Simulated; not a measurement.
Si2H6SO: molecular dynamics (part 1 of 4)

- system: Si2H6SO
- method: RKS r2SCANh/def2-SVP

It belongs to a series of runs on one base structure; here: dynamics from the highest image of the converged band. Figures and captions count atoms from 1; the log counts them from 0 in places.

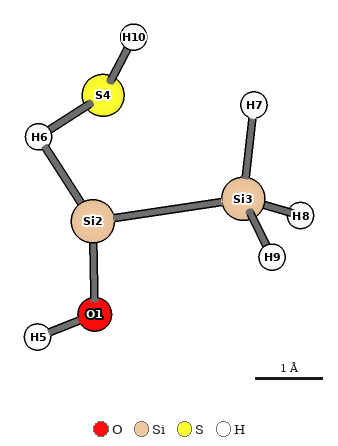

*The starting structure (ball-and-stick view, seen at a tilt; atoms are numbered from 1 in the order of the input).*

Bond lengths as drawn: H–O 0.96 Å, H–S 1.35 to 1.63 Å, H–Si 1.49 to 1.67 Å, O–Si 1.67 Å and Si–Si 2.36 Å.

### Input file
```yaml
crystal:
  periodic: [false, false, false]
  atoms:
    - { symbol: O, position_ang: [-2.10969, 0.371734, -0.23056] }
    - { symbol: Si, position_ang: [-0.632889, 0.791767, 0.43597] }
    - { symbol: Si, position_ang: [0.418649, -1.297715, 0.748948] }
    - { symbol: S, position_ang: [0.892777, 1.218634, -1.697895] }
    - { symbol: H, position_ang: [-2.719703, 1.105828, -0.361346] }
    - { symbol: H, position_ang: [0.223434, 1.956559, -0.402017] }
    - { symbol: H, position_ang: [1.879496, -1.048857, 0.943162] }
    - { symbol: H, position_ang: [0.218514, -2.181688, -0.435647] }
    - { symbol: H, position_ang: [-0.098664, -1.984919, 1.971483] }
    - { symbol: H, position_ang: [2.011276, 1.017557, -0.969096] }
basis:
  gaussian: { orbitals: def2-SVP }
hamiltonian:
  xc: r2scanh
md:
  timestep: 0.5
  n_steps: 200
  ensemble: nve
  temperature: 300.0
  initial_velocities: maxwell_boltzmann
  seed: 6078
```

Run on 2 threads of AMD EPYC (Zen 5), 16 GiB of memory available, shared host.

Run as:
```bash
dft run input.yaml --threads 2 --pin off --max-ram 3072MiB --backend cpu --events-out ev --progress --plain --runs-dir out
```

### Log
```
Engine: dft, x86_64-unknown-linux-gnu
Functional definition: r2SCANh
  parameter a = 0.1
  parameter k0 = 0.174
  parameter k1 = 0.065
  parameter a1 = 4.9479
  exchange = (1 - a)*r2scan_x(k0 = k0, k1 = k1, a1 = a1) + a*exact_x
  correlation = r2scan_c
993 factors; integrals over basis functions are off by at most 2.7e-4 eV
mean field evaluation 1: about -28716.9546 eV, gradient 4.7e1 eV
mean field evaluation 2: about -28696.6085 eV, gradient 1.1e2 eV
mean field evaluation 4: about -28720.6531 eV, gradient 1.0e1 eV
mean field evaluation 8: about -28721.0718 eV, gradient 4.0e-1 eV
mean field evaluation 16: about -28721.0723 eV, gradient 4.5e-5 eV
mean field -28721.07231317 eV, -1055.4799396669 hartree, gradient 4.5e-5 eV, S^2 0.000000; 0 other end points of the search recorded, 0 dependent functions left out
the calculation of the forces begins
reference -28721.07232249 eV, -1055.4799400093 hartree; 29, 29 occupied and 69, 69 virtual orbitals, 993 factors
md step     0: t =     0.00 fs  T =   300.0 K  F+E_penalty+E_count = -28721.07231317 eV  E_kin = 0.310224 eV  conserved = -28720.76208917 eV  (27 SCF iters)
these checks for a lower state are left out or cut short: starts, cluster_reference, orbital_swaps, neighbouring_geometries, increment
993 factors; integrals over basis functions are off by at most 2.8e-4 eV
mean field -28721.06955340 eV, -1055.4798382472 hartree, gradient 3.6e-5 eV, S^2 0.000000; 0 other end points of the search recorded, 0 dependent functions left out
the calculation of the forces begins
reference -28721.06956272 eV, -1055.4798385899 hartree; 29, 29 occupied and 69, 69 virtual orbitals, 993 factors
md step     1: t =     0.50 fs  T =   297.3 K  F+E_penalty+E_count = -28721.06955340 eV  E_kin = 0.307479 eV  conserved = -28720.76207432 eV  (27 SCF iters)
[... from here on the SCF iterations and repeated set-up lines of each step are left out, up to the last step ...]
md step     2: t =     1.00 fs  T =   289.7 K  F+E_penalty+E_count = -28721.06160705 eV  E_kin = 0.299595 eV  conserved = -28720.76201173 eV  (27 SCF iters)
md step     3: t =     1.50 fs  T =   278.1 K  F+E_penalty+E_count = -28721.04950761 eV  E_kin = 0.287593 eV  conserved = -28720.76191433 eV  (27 SCF iters)
md step     4: t =     2.00 fs  T =   264.0 K  F+E_penalty+E_count = -28721.03482415 eV  E_kin = 0.273020 eV  conserved = -28720.76180401 eV  (27 SCF iters)
md step     5: t =     2.50 fs  T =   249.1 K  F+E_penalty+E_count = -28721.01933223 eV  E_kin = 0.257631 eV  conserved = -28720.76170122 eV  (27 SCF iters)
md step     6: t =     3.00 fs  T =   235.0 K  F+E_penalty+E_count = -28721.00467681 eV  E_kin = 0.243052 eV  conserved = -28720.76162433 eV  (26 SCF iters)
md step     7: t =     3.50 fs  T =   222.9 K  F+E_penalty+E_count = -28720.99209023 eV  E_kin = 0.230507 eV  conserved = -28720.76158297 eV  (27 SCF iters)
md step     8: t =     4.00 fs  T =   213.4 K  F+E_penalty+E_count = -28720.98223644 eV  E_kin = 0.220658 eV  conserved = -28720.76157871 eV  (27 SCF iters)
md step     9: t =     4.50 fs  T =   206.5 K  F+E_penalty+E_count = -28720.97519331 eV  E_kin = 0.213589 eV  conserved = -28720.76160466 eV  (27 SCF iters)
md step    10: t =     5.00 fs  T =   202.0 K  F+E_penalty+E_count = -28720.97055453 eV  E_kin = 0.208904 eV  conserved = -28720.76165059 eV  (27 SCF iters)
md step    11: t =     5.50 fs  T =   199.1 K  F+E_penalty+E_count = -28720.96758701 eV  E_kin = 0.205880 eV  conserved = -28720.76170704 eV  (27 SCF iters)
md step    12: t =     6.00 fs  T =   196.9 K  F+E_penalty+E_count = -28720.96538201 eV  E_kin = 0.203616 eV  conserved = -28720.76176617 eV  (27 SCF iters)
md step    13: t =     6.50 fs  T =   194.5 K  F+E_penalty+E_count = -28720.96297533 eV  E_kin = 0.201153 eV  conserved = -28720.76182263 eV  (27 SCF iters)
md step    14: t =     7.00 fs  T =   191.1 K  F+E_penalty+E_count = -28720.95944432 eV  E_kin = 0.197575 eV  conserved = -28720.76186886 eV  (27 SCF iters)
md step    15: t =     7.50 fs  T =   185.8 K  F+E_penalty+E_count = -28720.95402543 eV  E_kin = 0.192129 eV  conserved = -28720.76189648 eV  (27 SCF iters)
md step    16: t =     8.00 fs  T =   178.3 K  F+E_penalty+E_count = -28720.94626004 eV  E_kin = 0.184363 eV  conserved = -28720.76189671 eV  (27 SCF iters)
md step    17: t =     8.50 fs  T =   168.5 K  F+E_penalty+E_count = -28720.93614461 eV  E_kin = 0.174283 eV  conserved = -28720.76186172 eV  (27 SCF iters)
md step    18: t =     9.00 fs  T =   157.1 K  F+E_penalty+E_count = -28720.92423153 eV  E_kin = 0.162438 eV  conserved = -28720.76179328 eV  (27 SCF iters)
md step    19: t =     9.50 fs  T =   145.0 K  F+E_penalty+E_count = -28720.91160534 eV  E_kin = 0.149904 eV  conserved = -28720.76170102 eV  (27 SCF iters)
md step    20: t =    10.00 fs  T =   133.6 K  F+E_penalty+E_count = -28720.89972463 eV  E_kin = 0.138123 eV  conserved = -28720.76160205 eV  (28 SCF iters)
md step    21: t =    10.50 fs  T =   124.4 K  F+E_penalty+E_count = -28720.89015072 eV  E_kin = 0.128634 eV  conserved = -28720.76151668 eV  (25 SCF iters)
md step    22: t =    11.00 fs  T =   118.7 K  F+E_penalty+E_count = -28720.88422806 eV  E_kin = 0.122765 eV  conserved = -28720.76146313 eV  (25 SCF iters)
md step    23: t =    11.50 fs  T =   117.3 K  F+E_penalty+E_count = -28720.88279759 eV  E_kin = 0.121345 eV  conserved = -28720.76145292 eV  (24 SCF iters)
md step    24: t =    12.00 fs  T =   120.4 K  F+E_penalty+E_count = -28720.88601751 eV  E_kin = 0.124530 eV  conserved = -28720.76148762 eV  (25 SCF iters)
md step    25: t =    12.50 fs  T =   127.4 K  F+E_penalty+E_count = -28720.89333971 eV  E_kin = 0.131781 eV  conserved = -28720.76155883 eV  (25 SCF iters)
md step    26: t =    13.00 fs  T =   137.3 K  F+E_penalty+E_count = -28720.90364320 eV  E_kin = 0.141992 eV  conserved = -28720.76165079 eV  (25 SCF iters)
md step    27: t =    13.50 fs  T =   148.7 K  F+E_penalty+E_count = -28720.91547956 eV  E_kin = 0.153734 eV  conserved = -28720.76174586 eV  (27 SCF iters)
md step    28: t =    14.00 fs  T =   160.1 K  F+E_penalty+E_count = -28720.92735029 eV  E_kin = 0.165522 eV  conserved = -28720.76182858 eV  (27 SCF iters)
md step    29: t =    14.50 fs  T =   170.3 K  F+E_penalty+E_count = -28720.93794310 eV  E_kin = 0.176054 eV  conserved = -28720.76188874 eV  (27 SCF iters)
md step    30: t =    15.00 fs  T =   178.3 K  F+E_penalty+E_count = -28720.94628834 eV  E_kin = 0.184366 eV  conserved = -28720.76192251 eV  (27 SCF iters)
md step    31: t =    15.50 fs  T =   183.7 K  F+E_penalty+E_count = -28720.95183660 eV  E_kin = 0.189910 eV  conserved = -28720.76192709 eV  (27 SCF iters)
md step    32: t =    16.00 fs  T =   186.2 K  F+E_penalty+E_count = -28720.95449808 eV  E_kin = 0.192595 eV  conserved = -28720.76190267 eV  (27 SCF iters)
md step    33: t =    16.50 fs  T =   186.4 K  F+E_penalty+E_count = -28720.95464684 eV  E_kin = 0.192796 eV  conserved = -28720.76185080 eV  (26 SCF iters)
md step    34: t =    17.00 fs  T =   185.0 K  F+E_penalty+E_count = -28720.95308381 eV  E_kin = 0.191304 eV  conserved = -28720.76177958 eV  (27 SCF iters)
md step    35: t =    17.50 fs  T =   183.0 K  F+E_penalty+E_count = -28720.95091554 eV  E_kin = 0.189212 eV  conserved = -28720.76170312 eV  (26 SCF iters)
md step    36: t =    18.00 fs  T =   181.5 K  F+E_penalty+E_count = -28720.94934042 eV  E_kin = 0.187702 eV  conserved = -28720.76163802 eV  (27 SCF iters)
md step    37: t =    18.50 fs  T =   181.6 K  F+E_penalty+E_count = -28720.94937997 eV  E_kin = 0.187779 eV  conserved = -28720.76160111 eV  (27 SCF iters)
md step    38: t =    19.00 fs  T =   183.8 K  F+E_penalty+E_count = -28720.95162204 eV  E_kin = 0.190020 eV  conserved = -28720.76160191 eV  (27 SCF iters)
md step    39: t =    19.50 fs  T =   188.0 K  F+E_penalty+E_count = -28720.95606542 eV  E_kin = 0.194424 eV  conserved = -28720.76164121 eV  (27 SCF iters)
md step    40: t =    20.00 fs  T =   193.8 K  F+E_penalty+E_count = -28720.96210894 eV  E_kin = 0.200400 eV  conserved = -28720.76170931 eV  (27 SCF iters)
md step    41: t =    20.50 fs  T =   200.1 K  F+E_penalty+E_count = -28720.96869417 eV  E_kin = 0.206903 eV  conserved = -28720.76179080 eV  (27 SCF iters)
md step    42: t =    21.00 fs  T =   205.7 K  F+E_penalty+E_count = -28720.97455076 eV  E_kin = 0.212684 eV  conserved = -28720.76186673 eV  (28 SCF iters)
md step    43: t =    21.50 fs  T =   209.4 K  F+E_penalty+E_count = -28720.97848361 eV  E_kin = 0.216562 eV  conserved = -28720.76192195 eV  (27 SCF iters)
md step    44: t =    22.00 fs  T =   210.5 K  F+E_penalty+E_count = -28720.97961654 eV  E_kin = 0.217669 eV  conserved = -28720.76194731 eV  (27 SCF iters)
md step    45: t =    22.50 fs  T =   208.5 K  F+E_penalty+E_count = -28720.97753811 eV  E_kin = 0.215595 eV  conserved = -28720.76194279 eV  (26 SCF iters)
md step    46: t =    23.00 fs  T =   203.5 K  F+E_penalty+E_count = -28720.97231515 eV  E_kin = 0.210403 eV  conserved = -28720.76191213 eV  (27 SCF iters)
md step    47: t =    23.50 fs  T =   195.9 K  F+E_penalty+E_count = -28720.96441386 eV  E_kin = 0.202548 eV  conserved = -28720.76186602 eV  (27 SCF iters)
md step    48: t =    24.00 fs  T =   186.4 K  F+E_penalty+E_count = -28720.95456283 eV  E_kin = 0.192752 eV  conserved = -28720.76181047 eV  (27 SCF iters)
md step    49: t =    24.50 fs  T =   175.9 K  F+E_penalty+E_count = -28720.94364850 eV  E_kin = 0.181900 eV  conserved = -28720.76174848 eV  (27 SCF iters)
md step    50: t =    25.00 fs  T =   165.3 K  F+E_penalty+E_count = -28720.93265746 eV  E_kin = 0.170975 eV  conserved = -28720.76168226 eV  (27 SCF iters)
md step    51: t =    25.50 fs  T =   155.7 K  F+E_penalty+E_count = -28720.92264211 eV  E_kin = 0.161027 eV  conserved = -28720.76161514 eV  (27 SCF iters)
md step    52: t =    26.00 fs  T =   148.1 K  F+E_penalty+E_count = -28720.91466098 eV  E_kin = 0.153106 eV  conserved = -28720.76155533 eV  (27 SCF iters)
md step    53: t =    26.50 fs  T =   143.3 K  F+E_penalty+E_count = -28720.90965060 eV  E_kin = 0.148136 eV  conserved = -28720.76151469 eV  (27 SCF iters)
md step    54: t =    27.00 fs  T =   141.9 K  F+E_penalty+E_count = -28720.90824187 eV  E_kin = 0.146737 eV  conserved = -28720.76150516 eV  (27 SCF iters)
md step    55: t =    27.50 fs  T =   144.1 K  F+E_penalty+E_count = -28720.91057771 eV  E_kin = 0.149044 eV  conserved = -28720.76153369 eV  (27 SCF iters)
md step    56: t =    28.00 fs  T =   149.5 K  F+E_penalty+E_count = -28720.91620850 eV  E_kin = 0.154611 eV  conserved = -28720.76159800 eV  (27 SCF iters)
md step    57: t =    28.50 fs  T =   157.1 K  F+E_penalty+E_count = -28720.92412488 eV  E_kin = 0.162438 eV  conserved = -28720.76168680 eV  (27 SCF iters)
md step    58: t =    29.00 fs  T =   165.5 K  F+E_penalty+E_count = -28720.93293865 eV  E_kin = 0.171158 eV  conserved = -28720.76178083 eV  (27 SCF iters)
md step    59: t =    29.50 fs  T =   173.4 K  F+E_penalty+E_count = -28720.94118127 eV  E_kin = 0.179323 eV  conserved = -28720.76185828 eV  (27 SCF iters)
md step    60: t =    30.00 fs  T =   179.6 K  F+E_penalty+E_count = -28720.94764452 eV  E_kin = 0.185743 eV  conserved = -28720.76190122 eV  (27 SCF iters)
md step    61: t =    30.50 fs  T =   183.5 K  F+E_penalty+E_count = -28720.95166881 eV  E_kin = 0.189769 eV  conserved = -28720.76189944 eV  (27 SCF iters)
md step    62: t =    31.00 fs  T =   185.1 K  F+E_penalty+E_count = -28720.95329752 eV  E_kin = 0.191442 eV  conserved = -28720.76185557 eV  (27 SCF iters)
md step    63: t =    31.50 fs  T =   185.1 K  F+E_penalty+E_count = -28720.95324041 eV  E_kin = 0.191458 eV  conserved = -28720.76178207 eV  (27 SCF iters)
md step    64: t =    32.00 fs  T =   184.7 K  F+E_penalty+E_count = -28720.95266630 eV  E_kin = 0.190966 eV  conserved = -28720.76169985 eV  (27 SCF iters)
md step    65: t =    32.50 fs  T =   185.0 K  F+E_penalty+E_count = -28720.95288610 eV  E_kin = 0.191258 eV  conserved = -28720.76162815 eV  (27 SCF iters)
md step    66: t =    33.00 fs  T =   187.1 K  F+E_penalty+E_count = -28720.95504439 eV  E_kin = 0.193463 eV  conserved = -28720.76158112 eV  (26 SCF iters)
md step    67: t =    33.50 fs  T =   191.8 K  F+E_penalty+E_count = -28720.95989984 eV  E_kin = 0.198336 eV  conserved = -28720.76156405 eV  (26 SCF iters)
md step    68: t =    34.00 fs  T =   199.4 K  F+E_penalty+E_count = -28720.96773730 eV  E_kin = 0.206161 eV  conserved = -28720.76157586 eV  (26 SCF iters)
md step    69: t =    34.50 fs  T =   209.6 K  F+E_penalty+E_count = -28720.97838580 eV  E_kin = 0.216775 eV  conserved = -28720.76161098 eV  (26 SCF iters)
md step    70: t =    35.00 fs  T =   222.1 K  F+E_penalty+E_count = -28720.99129872 eV  E_kin = 0.229636 eV  conserved = -28720.76166319 eV  (27 SCF iters)
md step    71: t =    35.50 fs  T =   235.9 K  F+E_penalty+E_count = -28721.00564957 eV  E_kin = 0.243923 eV  conserved = -28720.76172658 eV  (26 SCF iters)
md step    72: t =    36.00 fs  T =   250.1 K  F+E_penalty+E_count = -28721.02042523 eV  E_kin = 0.258630 eV  conserved = -28720.76179562 eV  (26 SCF iters)
md step    73: t =    36.50 fs  T =   263.7 K  F+E_penalty+E_count = -28721.03451575 eV  E_kin = 0.272652 eV  conserved = -28720.76186391 eV  (26 SCF iters)
md step    74: t =    37.00 fs  T =   275.5 K  F+E_penalty+E_count = -28721.04681455 eV  E_kin = 0.284890 eV  conserved = -28720.76192443 eV  (27 SCF iters)
md step    75: t =    37.50 fs  T =   284.7 K  F+E_penalty+E_count = -28721.05633830 eV  E_kin = 0.294369 eV  conserved = -28720.76196890 eV  (26 SCF iters)
md step    76: t =    38.00 fs  T =   290.5 K  F+E_penalty+E_count = -28721.06236897 eV  E_kin = 0.300382 eV  conserved = -28720.76198730 eV  (25 SCF iters)
md step    77: t =    38.50 fs  T =   292.7 K  F+E_penalty+E_count = -28721.06460107 eV  E_kin = 0.302628 eV  conserved = -28720.76197270 eV  (25 SCF iters)
md step    78: t =    39.00 fs  T =   291.4 K  F+E_penalty+E_count = -28721.06324717 eV  E_kin = 0.301322 eV  conserved = -28720.76192557 eV  (25 SCF iters)
md step    79: t =    39.50 fs  T =   287.4 K  F+E_penalty+E_count = -28721.05904901 eV  E_kin = 0.297197 eV  conserved = -28720.76185151 eV  (26 SCF iters)
md step    80: t =    40.00 fs  T =   281.8 K  F+E_penalty+E_count = -28721.05317483 eV  E_kin = 0.291411 eV  conserved = -28720.76176406 eV  (25 SCF iters)
md step    81: t =    40.50 fs  T =   275.9 K  F+E_penalty+E_count = -28721.04700052 eV  E_kin = 0.285319 eV  conserved = -28720.76168124 eV  (25 SCF iters)
md step    82: t =    41.00 fs  T =   271.0 K  F+E_penalty+E_count = -28721.04183247 eV  E_kin = 0.280214 eV  conserved = -28720.76161849 eV  (25 SCF iters)
md step    83: t =    41.50 fs  T =   267.9 K  F+E_penalty+E_count = -28721.03866062 eV  E_kin = 0.277075 eV  conserved = -28720.76158574 eV  (25 SCF iters)
md step    84: t =    42.00 fs  T =   267.3 K  F+E_penalty+E_count = -28721.03800386 eV  E_kin = 0.276419 eV  conserved = -28720.76158525 eV  (28 SCF iters)
md step    85: t =    42.50 fs  T =   269.1 K  F+E_penalty+E_count = -28721.03987362 eV  E_kin = 0.278260 eV  conserved = -28720.76161349 eV  (26 SCF iters)
md step    86: t =    43.00 fs  T =   272.9 K  F+E_penalty+E_count = -28721.04383126 eV  E_kin = 0.282168 eV  conserved = -28720.76166295 eV  (25 SCF iters)
md step    87: t =    43.50 fs  T =   277.9 K  F+E_penalty+E_count = -28721.04910290 eV  E_kin = 0.287378 eV  conserved = -28720.76172500 eV  (25 SCF iters)
md step    88: t =    44.00 fs  T =   283.3 K  F+E_penalty+E_count = -28721.05471884 eV  E_kin = 0.292929 eV  conserved = -28720.76179024 eV  (25 SCF iters)
md step    89: t =    44.50 fs  T =   288.0 K  F+E_penalty+E_count = -28721.05966594 eV  E_kin = 0.297819 eV  conserved = -28720.76184726 eV  (25 SCF iters)
md step    90: t =    45.00 fs  T =   291.2 K  F+E_penalty+E_count = -28721.06305585 eV  E_kin = 0.301170 eV  conserved = -28720.76188625 eV  (25 SCF iters)
md step    91: t =    45.50 fs  T =   292.4 K  F+E_penalty+E_count = -28721.06429004 eV  E_kin = 0.302393 eV  conserved = -28720.76189706 eV  (25 SCF iters)
md step    92: t =    46.00 fs  T =   291.4 K  F+E_penalty+E_count = -28721.06321263 eV  E_kin = 0.301339 eV  conserved = -28720.76187317 eV  (25 SCF iters)
md step    93: t =    46.50 fs  T =   288.6 K  F+E_penalty+E_count = -28721.06021001 eV  E_kin = 0.298396 eV  conserved = -28720.76181448 eV  (25 SCF iters)
md step    94: t =    47.00 fs  T =   284.8 K  F+E_penalty+E_count = -28721.05621556 eV  E_kin = 0.294487 eV  conserved = -28720.76172818 eV  (25 SCF iters)
md step    95: t =    47.50 fs  T =   281.4 K  F+E_penalty+E_count = -28721.05259030 eV  E_kin = 0.290960 eV  conserved = -28720.76163042 eV  (25 SCF iters)
md step    96: t =    48.00 fs  T =   279.8 K  F+E_penalty+E_count = -28721.05087296 eV  E_kin = 0.289329 eV  conserved = -28720.76154367 eV  (25 SCF iters)
md step    97: t =    48.50 fs  T =   281.4 K  F+E_penalty+E_count = -28721.05243792 eV  E_kin = 0.290948 eV  conserved = -28720.76148956 eV  (25 SCF iters)
md step    98: t =    49.00 fs  T =   286.9 K  F+E_penalty+E_count = -28721.05815058 eV  E_kin = 0.296667 eV  conserved = -28720.76148402 eV  (25 SCF iters)
md step    99: t =    49.50 fs  T =   296.5 K  F+E_penalty+E_count = -28721.06812737 eV  E_kin = 0.306599 eV  conserved = -28720.76152876 eV  (25 SCF iters)
md step   100: t =    50.00 fs  T =   309.5 K  F+E_penalty+E_count = -28721.08170378 eV  E_kin = 0.320092 eV  conserved = -28720.76161214 eV  (25 SCF iters)
md step   101: t =    50.50 fs  T =   324.8 K  F+E_penalty+E_count = -28721.09761786 eV  E_kin = 0.335906 eV  conserved = -28720.76171209 eV  (25 SCF iters)
md step   102: t =    51.00 fs  T =   340.9 K  F+E_penalty+E_count = -28721.11434636 eV  E_kin = 0.352541 eV  conserved = -28720.76180494 eV  (25 SCF iters)
md step   103: t =    51.50 fs  T =   356.4 K  F+E_penalty+E_count = -28721.13046833 eV  E_kin = 0.368595 eV  conserved = -28720.76187379 eV  (25 SCF iters)
md step   104: t =    52.00 fs  T =   370.4 K  F+E_penalty+E_count = -28721.14493476 eV  E_kin = 0.383023 eV  conserved = -28720.76191133 eV  (25 SCF iters)
md step   105: t =    52.50 fs  T =   382.2 K  F+E_penalty+E_count = -28721.15718511 eV  E_kin = 0.395265 eV  conserved = -28720.76192029 eV  (25 SCF iters)
md step   106: t =    53.00 fs  T =   391.9 K  F+E_penalty+E_count = -28721.16711372 eV  E_kin = 0.405206 eV  conserved = -28720.76190782 eV  (25 SCF iters)
```

The r2SCANh/def2-SVP dynamics run behind this (10 atoms in its input) took 3.9 min on 2 threads of AMD EPYC 9R45 (Zen 5). The machine was shared, and the program was a development build.
